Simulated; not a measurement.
Consider Ti2CO2 MXene bilayer, AA.

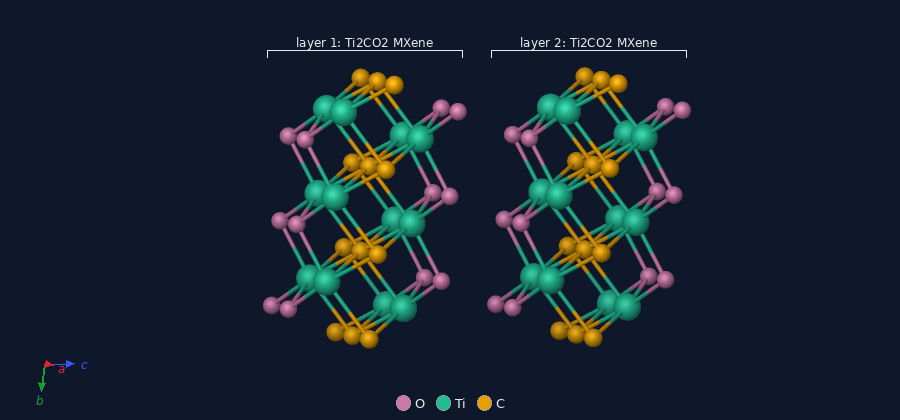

The structure (oxygen pink, titanium teal, carbon orange). 2×3×1 cells are drawn. Some periodic images of atoms are drawn too.

The cell holds 10 atoms: 4 O, 4 Ti and 2 C. Cell: a = 3.012 Å, b = 3.012 Å, c = 29.271 Å, α = 90.0°, β = 90.0°, γ = 120.0°. Regions: layer 1: Ti2CO2 MXene, 5 atoms (2 O, 2 Ti and 1 C); layer 2: Ti2CO2 MXene, 5 atoms (2 O, 2 Ti and 1 C). Vacuum lies along c.

```xyz
10
Lattice="3.0119 0.0000 0.0000 -1.5060 2.6084 0.0000 0.0000 0.0000 29.2715" Properties=species:S:1:pos:R:3
O     0.0000    1.7389    9.0000
Ti    1.5060    0.8695    9.9133
C     0.0000    0.0000   11.2138
Ti    0.0000    1.7389   12.5153
O     1.5060    0.8695   13.4181
O     0.0000    1.7389   15.8533
Ti    1.5060    0.8695   16.7562
C     0.0000    0.0000   18.0577
Ti    0.0000    1.7389   19.3581
O     1.5060    0.8695   20.2715
```

Computed with an electronic-structure code: plane-wave DFT, PBE-D3(BJ), built-in PAW. Run with cutoff 420 eV, 18×18×1 k-mesh, smearing width 0.05 eV, 2 layers, stack Ti2CO2 MXene bilayer (AA). Semilocal functionals give gaps that are too small, and excitons are not included.

Q: Predict the electronic bands.

The 80 valence electrons fill 40 bands exactly, which allows a gap. The path shows an indirect gap of 0.19 eV (valence top at Γ, conduction bottom at M). The least direct gap is 0.65 eV.

Electronic bands along the path, in eV, zero at the Fermi level of the run, which the smearing sets inside the gap:

```tsv
point	band 37	band 38	band 39	band 40	band 41	band 42	band 43	band 44
Γ	-0.08	-0.08	-0.06	-0.06	0.58	0.58	0.60	0.60
M	-2.02	-1.90	-1.61	-1.59	0.13	0.36	1.47	1.64
K	-2.99	-2.99	-2.86	-2.86	1.11	1.11	1.55	1.55
Γ	-0.08	-0.08	-0.06	-0.06	0.58	0.58	0.60	0.60
```

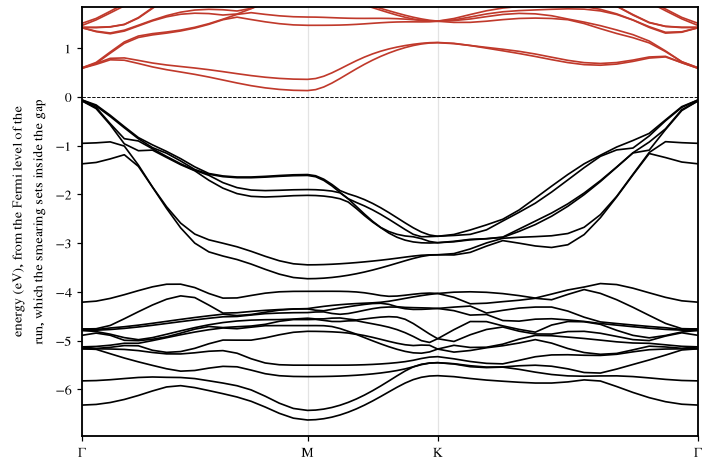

Electronic bands along the path; lines of filled and empty bands in two colours.

Wall times in the study that this comes from, which may hold more runs than are used here (Ti2CO2, 10 atoms, cutoff 420 eV), all on 4 threads of Intel Xeon Platinum 8559C (Emerald Rapids), shared host:

| run | level | k-mesh | runs | wall time |
| --- | --- | --- | --- | --- |
| cell relaxation | PBE-D3(BJ), spin-polarised | 12×12×1 | 1 | 3.7 min |
| SCF, bands and DOS | PBE-D3(BJ) | 18×18×1 | 2 | 32 to 33 s each |
| SCF and bands | PBE-D3(BJ) | 18×18×1 | 3 | 14 s each |
| relaxation of atoms | PBE-D3(BJ) | 12×12×1 | 2 | 15 s each |
| SCF and bands (altered settings) | PBE-D3(BJ) | 18×18×1 | 2 | 13 to 14 s each |

[Logs are printed without paths, hosts, clocks, repeated set-up lines and the standing remarks that a program may print on its own settings, such as how far it seeks lower states.]

[Hosts, paths, dates, database ids (printed as entryN), source tags and the programs' standing remarks are cut or masked in the printed files.]

[Maps of the electrostatic potential energy from the program leave out the sawtooth potential of an applied field or a dipole correction, so their vacuum need not be flat; planar profiles and work functions include it.]
